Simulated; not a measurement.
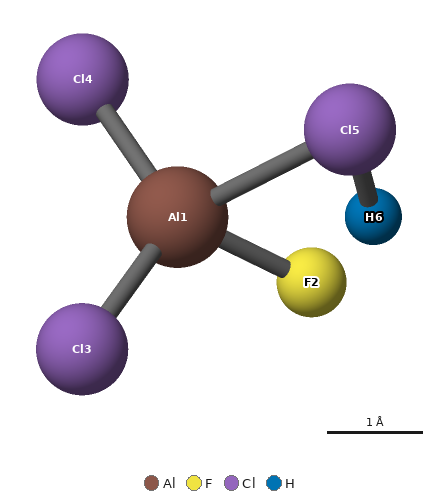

The structure as given in the input (ball-and-stick view, seen at a tilt; atoms are numbered from 1 in the order of the input). Sticks mark near contacts.

## AlHCl$_{3}$F: molecular dynamics (part 1 of 4)

The run: molecular dynamics of AlHCl$_{3}$F. Method and program: RKS PBE0-D4/def2-SVP.

It belongs to a series of runs on one base structure; here: dynamics from the highest image of the converged band. Figures and captions count atoms from 1; the log counts them from 0 in places.

The program's output:
```
Engine: dft, aarch64-unknown-linux-gnu
Functional definition: PBE0
  parameter a = 0.25
  parameter kappa = 0.804
  parameter beta = 0.06672455060314922
  exchange = (1 - a)*pbe_x(kappa = kappa, mu = beta*pi^2/3) + a*exact_x
  correlation = pbe_c(beta = beta)
878 factors; integrals over basis functions are off by at most 3.9e-4 eV
mean field evaluation 1: about -46868.6728 eV, gradient 3.0e1 eV
mean field evaluation 2: about -46867.2429 eV, gradient 4.4e1 eV
mean field evaluation 4: about -46870.2643 eV, gradient 9.4e-1 eV
mean field evaluation 8: about -46870.2810 eV, gradient 1.1e-2 eV
mean field -46870.28101806 eV, -1722.4510575961 hartree, gradient 5.8e-6 eV, S^2 0.000000; 0 other end points of the search recorded, 0 dependent functions left out
the calculation of the forces begins
reference -46870.28104395 eV, -1722.4510585475 hartree; 37, 37 occupied and 54, 54 virtual orbitals, 878 factors
md step     0: t =     0.00 fs  T =   100.0 K  F+E_penalty+E_count = -46870.44755633 eV  E_kin = 0.051704 eV  conserved = -46870.39585233 eV  (24 SCF iters)
these checks for a lower state are left out or cut short: starts, cluster_reference, orbital_swaps, neighbouring_geometries, increment
878 factors; integrals over basis functions are off by at most 3.9e-4 eV
mean field evaluation 16: about -46870.2806 eV, gradient 2.8e-1 eV
mean field -46870.28082067 eV, -1722.4510503422 hartree, gradient 2.5e-5 eV, S^2 0.000000; 0 other end points of the search recorded, 0 dependent functions left out
the calculation of the forces begins
reference -46870.28084656 eV, -1722.4510512937 hartree; 37, 37 occupied and 54, 54 virtual orbitals, 878 factors
md step     1: t =     0.50 fs  T =    99.7 K  F+E_penalty+E_count = -46870.44740229 eV  E_kin = 0.051550 eV  conserved = -46870.39585208 eV  (22 SCF iters)
[... from here on the SCF iterations and repeated set-up lines of each step are left out, up to the last step ...]
md step     2: t =     1.00 fs  T =    98.8 K  F+E_penalty+E_count = -46870.44691832 eV  E_kin = 0.051067 eV  conserved = -46870.39585124 eV  (22 SCF iters)
md step     3: t =     1.50 fs  T =    97.2 K  F+E_penalty+E_count = -46870.44611720 eV  E_kin = 0.050267 eV  conserved = -46870.39584995 eV  (22 SCF iters)
md step     4: t =     2.00 fs  T =    95.1 K  F+E_penalty+E_count = -46870.44501955 eV  E_kin = 0.049171 eV  conserved = -46870.39584837 eV  (22 SCF iters)
md step     5: t =     2.50 fs  T =    92.5 K  F+E_penalty+E_count = -46870.44365218 eV  E_kin = 0.047806 eV  conserved = -46870.39584631 eV  (22 SCF iters)
md step     6: t =     3.00 fs  T =    89.4 K  F+E_penalty+E_count = -46870.44204762 eV  E_kin = 0.046204 eV  conserved = -46870.39584410 eV  (22 SCF iters)
md step     7: t =     3.50 fs  T =    85.9 K  F+E_penalty+E_count = -46870.44024164 eV  E_kin = 0.044400 eV  conserved = -46870.39584176 eV  (22 SCF iters)
md step     8: t =     4.00 fs  T =    82.1 K  F+E_penalty+E_count = -46870.43827222 eV  E_kin = 0.042433 eV  conserved = -46870.39583938 eV  (22 SCF iters)
md step     9: t =     4.50 fs  T =    78.0 K  F+E_penalty+E_count = -46870.43617803 eV  E_kin = 0.040341 eV  conserved = -46870.39583701 eV  (22 SCF iters)
md step    10: t =     5.00 fs  T =    73.8 K  F+E_penalty+E_count = -46870.43399730 eV  E_kin = 0.038163 eV  conserved = -46870.39583469 eV  (22 SCF iters)
md step    11: t =     5.50 fs  T =    69.5 K  F+E_penalty+E_count = -46870.43176715 eV  E_kin = 0.035935 eV  conserved = -46870.39583264 eV  (22 SCF iters)
md step    12: t =     6.00 fs  T =    65.2 K  F+E_penalty+E_count = -46870.42952247 eV  E_kin = 0.033692 eV  conserved = -46870.39583062 eV  (23 SCF iters)
md step    13: t =     6.50 fs  T =    60.9 K  F+E_penalty+E_count = -46870.42729635 eV  E_kin = 0.031468 eV  conserved = -46870.39582874 eV  (23 SCF iters)
md step    14: t =     7.00 fs  T =    56.7 K  F+E_penalty+E_count = -46870.42511978 eV  E_kin = 0.029293 eV  conserved = -46870.39582696 eV  (23 SCF iters)
md step    15: t =     7.50 fs  T =    52.6 K  F+E_penalty+E_count = -46870.42302235 eV  E_kin = 0.027197 eV  conserved = -46870.39582565 eV  (23 SCF iters)
md step    16: t =     8.00 fs  T =    48.8 K  F+E_penalty+E_count = -46870.42103102 eV  E_kin = 0.025207 eV  conserved = -46870.39582402 eV  (23 SCF iters)
md step    17: t =     8.50 fs  T =    45.2 K  F+E_penalty+E_count = -46870.41917275 eV  E_kin = 0.023350 eV  conserved = -46870.39582246 eV  (23 SCF iters)
md step    18: t =     9.00 fs  T =    41.9 K  F+E_penalty+E_count = -46870.41747311 eV  E_kin = 0.021652 eV  conserved = -46870.39582095 eV  (23 SCF iters)
md step    19: t =     9.50 fs  T =    38.9 K  F+E_penalty+E_count = -46870.41595657 eV  E_kin = 0.020137 eV  conserved = -46870.39581952 eV  (23 SCF iters)
md step    20: t =    10.00 fs  T =    36.4 K  F+E_penalty+E_count = -46870.41464612 eV  E_kin = 0.018828 eV  conserved = -46870.39581823 eV  (23 SCF iters)
md step    21: t =    10.50 fs  T =    34.3 K  F+E_penalty+E_count = -46870.41356257 eV  E_kin = 0.017745 eV  conserved = -46870.39581714 eV  (25 SCF iters)
md step    22: t =    11.00 fs  T =    32.7 K  F+E_penalty+E_count = -46870.41272350 eV  E_kin = 0.016907 eV  conserved = -46870.39581632 eV  (19 SCF iters)
md step    23: t =    11.50 fs  T =    31.6 K  F+E_penalty+E_count = -46870.41214215 eV  E_kin = 0.016326 eV  conserved = -46870.39581585 eV  (19 SCF iters)
md step    24: t =    12.00 fs  T =    31.0 K  F+E_penalty+E_count = -46870.41182619 eV  E_kin = 0.016010 eV  conserved = -46870.39581580 eV  (19 SCF iters)
md step    25: t =    12.50 fs  T =    30.9 K  F+E_penalty+E_count = -46870.41177670 eV  E_kin = 0.015960 eV  conserved = -46870.39581620 eV  (22 SCF iters)
md step    26: t =    13.00 fs  T =    31.3 K  F+E_penalty+E_count = -46870.41198741 eV  E_kin = 0.016170 eV  conserved = -46870.39581708 eV  (22 SCF iters)
md step    27: t =    13.50 fs  T =    32.2 K  F+E_penalty+E_count = -46870.41244444 eV  E_kin = 0.016626 eV  conserved = -46870.39581843 eV  (23 SCF iters)
md step    28: t =    14.00 fs  T =    33.5 K  F+E_penalty+E_count = -46870.41312646 eV  E_kin = 0.017306 eV  conserved = -46870.39582019 eV  (23 SCF iters)
md step    29: t =    14.50 fs  T =    35.2 K  F+E_penalty+E_count = -46870.41400552 eV  E_kin = 0.018183 eV  conserved = -46870.39582230 eV  (23 SCF iters)
md step    30: t =    15.00 fs  T =    37.2 K  F+E_penalty+E_count = -46870.41504820 eV  E_kin = 0.019224 eV  conserved = -46870.39582465 eV  (23 SCF iters)
md step    31: t =    15.50 fs  T =    39.4 K  F+E_penalty+E_count = -46870.41621727 eV  E_kin = 0.020390 eV  conserved = -46870.39582712 eV  (23 SCF iters)
md step    32: t =    16.00 fs  T =    41.9 K  F+E_penalty+E_count = -46870.41747344 eV  E_kin = 0.021644 eV  conserved = -46870.39582960 eV  (23 SCF iters)
md step    33: t =    16.50 fs  T =    44.4 K  F+E_penalty+E_count = -46870.41877722 eV  E_kin = 0.022945 eV  conserved = -46870.39583197 eV  (24 SCF iters)
md step    34: t =    17.00 fs  T =    46.9 K  F+E_penalty+E_count = -46870.42009042 eV  E_kin = 0.024257 eV  conserved = -46870.39583387 eV  (24 SCF iters)
md step    35: t =    17.50 fs  T =    49.4 K  F+E_penalty+E_count = -46870.42137874 eV  E_kin = 0.025543 eV  conserved = -46870.39583578 eV  (24 SCF iters)
md step    36: t =    18.00 fs  T =    51.8 K  F+E_penalty+E_count = -46870.42261129 eV  E_kin = 0.026774 eV  conserved = -46870.39583735 eV  (24 SCF iters)
md step    37: t =    18.50 fs  T =    54.0 K  F+E_penalty+E_count = -46870.42376263 eV  E_kin = 0.027924 eV  conserved = -46870.39583857 eV  (24 SCF iters)
md step    38: t =    19.00 fs  T =    56.0 K  F+E_penalty+E_count = -46870.42481297 eV  E_kin = 0.028974 eV  conserved = -46870.39583942 eV  (24 SCF iters)
md step    39: t =    19.50 fs  T =    57.8 K  F+E_penalty+E_count = -46870.42574834 eV  E_kin = 0.029908 eV  conserved = -46870.39583991 eV  (24 SCF iters)
md step    40: t =    20.00 fs  T =    59.4 K  F+E_penalty+E_count = -46870.42656052 eV  E_kin = 0.030720 eV  conserved = -46870.39584008 eV  (24 SCF iters)
md step    41: t =    20.50 fs  T =    60.7 K  F+E_penalty+E_count = -46870.42724666 eV  E_kin = 0.031407 eV  conserved = -46870.39583993 eV  (24 SCF iters)
md step    42: t =    21.00 fs  T =    61.8 K  F+E_penalty+E_count = -46870.42780885 eV  E_kin = 0.031969 eV  conserved = -46870.39583951 eV  (23 SCF iters)
md step    43: t =    21.50 fs  T =    62.7 K  F+E_penalty+E_count = -46870.42825341 eV  E_kin = 0.032415 eV  conserved = -46870.39583876 eV  (25 SCF iters)
md step    44: t =    22.00 fs  T =    63.3 K  F+E_penalty+E_count = -46870.42859050 eV  E_kin = 0.032753 eV  conserved = -46870.39583787 eV  (23 SCF iters)
md step    45: t =    22.50 fs  T =    63.8 K  F+E_penalty+E_count = -46870.42883304 eV  E_kin = 0.032996 eV  conserved = -46870.39583690 eV  (23 SCF iters)
md step    46: t =    23.00 fs  T =    64.1 K  F+E_penalty+E_count = -46870.42899605 eV  E_kin = 0.033160 eV  conserved = -46870.39583585 eV  (23 SCF iters)
md step    47: t =    23.50 fs  T =    64.3 K  F+E_penalty+E_count = -46870.42909596 eV  E_kin = 0.033261 eV  conserved = -46870.39583476 eV  (23 SCF iters)
md step    48: t =    24.00 fs  T =    64.4 K  F+E_penalty+E_count = -46870.42914992 eV  E_kin = 0.033316 eV  conserved = -46870.39583366 eV  (22 SCF iters)
md step    49: t =    24.50 fs  T =    64.5 K  F+E_penalty+E_count = -46870.42917509 eV  E_kin = 0.033342 eV  conserved = -46870.39583267 eV  (22 SCF iters)
md step    50: t =    25.00 fs  T =    64.5 K  F+E_penalty+E_count = -46870.42918773 eV  E_kin = 0.033356 eV  conserved = -46870.39583162 eV  (22 SCF iters)
md step    51: t =    25.50 fs  T =    64.5 K  F+E_penalty+E_count = -46870.42920321 eV  E_kin = 0.033372 eV  conserved = -46870.39583076 eV  (22 SCF iters)
md step    52: t =    26.00 fs  T =    64.6 K  F+E_penalty+E_count = -46870.42923490 eV  E_kin = 0.033405 eV  conserved = -46870.39583010 eV  (23 SCF iters)
md step    53: t =    26.50 fs  T =    64.7 K  F+E_penalty+E_count = -46870.42929382 eV  E_kin = 0.033464 eV  conserved = -46870.39582953 eV  (23 SCF iters)
md step    54: t =    27.00 fs  T =    64.9 K  F+E_penalty+E_count = -46870.42938857 eV  E_kin = 0.033559 eV  conserved = -46870.39582915 eV  (23 SCF iters)
md step    55: t =    27.50 fs  T =    65.2 K  F+E_penalty+E_count = -46870.42952482 eV  E_kin = 0.033696 eV  conserved = -46870.39582896 eV  (23 SCF iters)
md step    56: t =    28.00 fs  T =    65.5 K  F+E_penalty+E_count = -46870.42970532 eV  E_kin = 0.033876 eV  conserved = -46870.39582906 eV  (23 SCF iters)
md step    57: t =    28.50 fs  T =    66.0 K  F+E_penalty+E_count = -46870.42992947 eV  E_kin = 0.034100 eV  conserved = -46870.39582926 eV  (22 SCF iters)
md step    58: t =    29.00 fs  T =    66.5 K  F+E_penalty+E_count = -46870.43019396 eV  E_kin = 0.034364 eV  conserved = -46870.39582964 eV  (22 SCF iters)
md step    59: t =    29.50 fs  T =    67.0 K  F+E_penalty+E_count = -46870.43049258 eV  E_kin = 0.034662 eV  conserved = -46870.39583019 eV  (23 SCF iters)
md step    60: t =    30.00 fs  T =    67.7 K  F+E_penalty+E_count = -46870.43081679 eV  E_kin = 0.034986 eV  conserved = -46870.39583104 eV  (23 SCF iters)
md step    61: t =    30.50 fs  T =    68.3 K  F+E_penalty+E_count = -46870.43115547 eV  E_kin = 0.035324 eV  conserved = -46870.39583184 eV  (23 SCF iters)
md step    62: t =    31.00 fs  T =    69.0 K  F+E_penalty+E_count = -46870.43149644 eV  E_kin = 0.035664 eV  conserved = -46870.39583268 eV  (23 SCF iters)
md step    63: t =    31.50 fs  T =    69.6 K  F+E_penalty+E_count = -46870.43182658 eV  E_kin = 0.035993 eV  conserved = -46870.39583356 eV  (23 SCF iters)
md step    64: t =    32.00 fs  T =    70.2 K  F+E_penalty+E_count = -46870.43213283 eV  E_kin = 0.036298 eV  conserved = -46870.39583464 eV  (23 SCF iters)
md step    65: t =    32.50 fs  T =    70.7 K  F+E_penalty+E_count = -46870.43240219 eV  E_kin = 0.036567 eV  conserved = -46870.39583539 eV  (25 SCF iters)
md step    66: t =    33.00 fs  T =    71.2 K  F+E_penalty+E_count = -46870.43262401 eV  E_kin = 0.036788 eV  conserved = -46870.39583594 eV  (23 SCF iters)
md step    67: t =    33.50 fs  T =    71.5 K  F+E_penalty+E_count = -46870.43279013 eV  E_kin = 0.036954 eV  conserved = -46870.39583632 eV  (23 SCF iters)
md step    68: t =    34.00 fs  T =    71.7 K  F+E_penalty+E_count = -46870.43289572 eV  E_kin = 0.037059 eV  conserved = -46870.39583643 eV  (23 SCF iters)
md step    69: t =    34.50 fs  T =    71.8 K  F+E_penalty+E_count = -46870.43294038 eV  E_kin = 0.037104 eV  conserved = -46870.39583646 eV  (23 SCF iters)
md step    70: t =    35.00 fs  T =    71.7 K  F+E_penalty+E_count = -46870.43292767 eV  E_kin = 0.037092 eV  conserved = -46870.39583598 eV  (23 SCF iters)
md step    71: t =    35.50 fs  T =    71.6 K  F+E_penalty+E_count = -46870.43286641 eV  E_kin = 0.037031 eV  conserved = -46870.39583521 eV  (23 SCF iters)
md step    72: t =    36.00 fs  T =    71.4 K  F+E_penalty+E_count = -46870.43276952 eV  E_kin = 0.036935 eV  conserved = -46870.39583421 eV  (23 SCF iters)
md step    73: t =    36.50 fs  T =    71.2 K  F+E_penalty+E_count = -46870.43265329 eV  E_kin = 0.036820 eV  conserved = -46870.39583306 eV  (23 SCF iters)
md step    74: t =    37.00 fs  T =    71.0 K  F+E_penalty+E_count = -46870.43253609 eV  E_kin = 0.036704 eV  conserved = -46870.39583185 eV  (23 SCF iters)
md step    75: t =    37.50 fs  T =    70.8 K  F+E_penalty+E_count = -46870.43243671 eV  E_kin = 0.036606 eV  conserved = -46870.39583068 eV  (23 SCF iters)
md step    76: t =    38.00 fs  T =    70.7 K  F+E_penalty+E_count = -46870.43237263 eV  E_kin = 0.036543 eV  conserved = -46870.39582970 eV  (23 SCF iters)
md step    77: t =    38.50 fs  T =    70.7 K  F+E_penalty+E_count = -46870.43235833 eV  E_kin = 0.036529 eV  conserved = -46870.39582897 eV  (23 SCF iters)
md step    78: t =    39.00 fs  T =    70.7 K  F+E_penalty+E_count = -46870.43240420 eV  E_kin = 0.036576 eV  conserved = -46870.39582854 eV  (23 SCF iters)
md step    79: t =    39.50 fs  T =    71.0 K  F+E_penalty+E_count = -46870.43251602 eV  E_kin = 0.036688 eV  conserved = -46870.39582836 eV  (23 SCF iters)
md step    80: t =    40.00 fs  T =    71.3 K  F+E_penalty+E_count = -46870.43269547 eV  E_kin = 0.036867 eV  conserved = -46870.39582837 eV  (23 SCF iters)
md step    81: t =    40.50 fs  T =    71.8 K  F+E_penalty+E_count = -46870.43294125 eV  E_kin = 0.037113 eV  conserved = -46870.39582845 eV  (23 SCF iters)
md step    82: t =    41.00 fs  T =    72.4 K  F+E_penalty+E_count = -46870.43325105 eV  E_kin = 0.037423 eV  conserved = -46870.39582846 eV  (23 SCF iters)
md step    83: t =    41.50 fs  T =    73.1 K  F+E_penalty+E_count = -46870.43362376 eV  E_kin = 0.037795 eV  conserved = -46870.39582828 eV  (23 SCF iters)
md step    84: t =    42.00 fs  T =    73.9 K  F+E_penalty+E_count = -46870.43406154 eV  E_kin = 0.038234 eV  conserved = -46870.39582779 eV  (23 SCF iters)
md step    85: t =    42.50 fs  T =    74.9 K  F+E_penalty+E_count = -46870.43457150 eV  E_kin = 0.038744 eV  conserved = -46870.39582702 eV  (23 SCF iters)
md step    86: t =    43.00 fs  T =    76.1 K  F+E_penalty+E_count = -46870.43516605 eV  E_kin = 0.039340 eV  conserved = -46870.39582588 eV  (23 SCF iters)
md step    87: t =    43.50 fs  T =    77.4 K  F+E_penalty+E_count = -46870.43586284 eV  E_kin = 0.040038 eV  conserved = -46870.39582453 eV  (25 SCF iters)
md step    88: t =    44.00 fs  T =    79.0 K  F+E_penalty+E_count = -46870.43668277 eV  E_kin = 0.040860 eV  conserved = -46870.39582314 eV  (23 SCF iters)
md step    89: t =    44.50 fs  T =    80.9 K  F+E_penalty+E_count = -46870.43764752 eV  E_kin = 0.041826 eV  conserved = -46870.39582191 eV  (23 SCF iters)
md step    90: t =    45.00 fs  T =    83.1 K  F+E_penalty+E_count = -46870.43877626 eV  E_kin = 0.042955 eV  conserved = -46870.39582106 eV  (23 SCF iters)
md step    91: t =    45.50 fs  T =    85.6 K  F+E_penalty+E_count = -46870.44008224 eV  E_kin = 0.044261 eV  conserved = -46870.39582077 eV  (23 SCF iters)
md step    92: t =    46.00 fs  T =    88.5 K  F+E_penalty+E_count = -46870.44156989 eV  E_kin = 0.045749 eV  conserved = -46870.39582119 eV  (23 SCF iters)
md step    93: t =    46.50 fs  T =    91.7 K  F+E_penalty+E_count = -46870.44323271 eV  E_kin = 0.047410 eV  conserved = -46870.39582236 eV  (23 SCF iters)
md step    94: t =    47.00 fs  T =    95.2 K  F+E_penalty+E_count = -46870.44505260 eV  E_kin = 0.049228 eV  conserved = -46870.39582422 eV  (23 SCF iters)
md step    95: t =    47.50 fs  T =    99.0 K  F+E_penalty+E_count = -46870.44700085 eV  E_kin = 0.051174 eV  conserved = -46870.39582661 eV  (23 SCF iters)
md step    96: t =    48.00 fs  T =   102.9 K  F+E_penalty+E_count = -46870.44904086 eV  E_kin = 0.053211 eV  conserved = -46870.39582950 eV  (23 SCF iters)
md step    97: t =    48.50 fs  T =   107.0 K  F+E_penalty+E_count = -46870.45113137 eV  E_kin = 0.055299 eV  conserved = -46870.39583216 eV  (23 SCF iters)
md step    98: t =    49.00 fs  T =   111.0 K  F+E_penalty+E_count = -46870.45323262 eV  E_kin = 0.057398 eV  conserved = -46870.39583447 eV  (23 SCF iters)
md step    99: t =    49.50 fs  T =   115.0 K  F+E_penalty+E_count = -46870.45531039 eV  E_kin = 0.059474 eV  conserved = -46870.39583614 eV  (23 SCF iters)
md step   100: t =    50.00 fs  T =   119.0 K  F+E_penalty+E_count = -46870.45734050 eV  E_kin = 0.061503 eV  conserved = -46870.39583707 eV  (23 SCF iters)
md step   101: t =    50.50 fs  T =   122.8 K  F+E_penalty+E_count = -46870.45931083 eV  E_kin = 0.063474 eV  conserved = -46870.39583702 eV  (23 SCF iters)
md step   102: t =    51.00 fs  T =   126.5 K  F+E_penalty+E_count = -46870.46122212 eV  E_kin = 0.065386 eV  conserved = -46870.39583650 eV  (23 SCF iters)
md step   103: t =    51.50 fs  T =   130.1 K  F+E_penalty+E_count = -46870.46308414 eV  E_kin = 0.067248 eV  conserved = -46870.39583566 eV  (23 SCF iters)
md step   104: t =    52.00 fs  T =   133.6 K  F+E_penalty+E_count = -46870.46491137 eV  E_kin = 0.069076 eV  conserved = -46870.39583494 eV  (23 SCF iters)
md step   105: t =    52.50 fs  T =   137.1 K  F+E_penalty+E_count = -46870.46671642 eV  E_kin = 0.070882 eV  conserved = -46870.39583468 eV  (23 SCF iters)
md step   106: t =    53.00 fs  T =   140.5 K  F+E_penalty+E_count = -46870.46850440 eV  E_kin = 0.072669 eV  conserved = -46870.39583572 eV  (23 SCF iters)
md step   107: t =    53.50 fs  T =   144.0 K  F+E_penalty+E_count = -46870.47026648 eV  E_kin = 0.074429 eV  conserved = -46870.39583715 eV  (22 SCF iters)
md step   108: t =    54.00 fs  T =   147.3 K  F+E_penalty+E_count = -46870.47198133 eV  E_kin = 0.076142 eV  conserved = -46870.39583933 eV  (22 SCF iters)
md step   109: t =    54.50 fs  T =   150.4 K  F+E_penalty+E_count = -46870.47361550 eV  E_kin = 0.077774 eV  conserved = -46870.39584199 eV  (25 SCF iters)
md step   110: t =    55.00 fs  T =   153.3 K  F+E_penalty+E_count = -46870.47512893 eV  E_kin = 0.079284 eV  conserved = -46870.39584451 eV  (23 SCF iters)
md step   111: t =    55.50 fs  T =   156.0 K  F+E_penalty+E_count = -46870.47648342 eV  E_kin = 0.080637 eV  conserved = -46870.39584685 eV  (23 SCF iters)
md step   112: t =    56.00 fs  T =   158.2 K  F+E_penalty+E_count = -46870.47764842 eV  E_kin = 0.081801 eV  conserved = -46870.39584769 eV  (23 SCF iters)
```

Time and hardware: the PBE0-D4/def2-SVP dynamics run behind this (6 atoms in its input) took 7 min on 2 threads of Arm Neoverse V1, with a peak memory of 0.2 GiB. Command: `dft run input.yaml --threads 2 --pin off --max-ram 3072MiB --backend cpu --events-out ev --progress --plain --runs-dir out`. The host was shared with other jobs. The program was a development build.
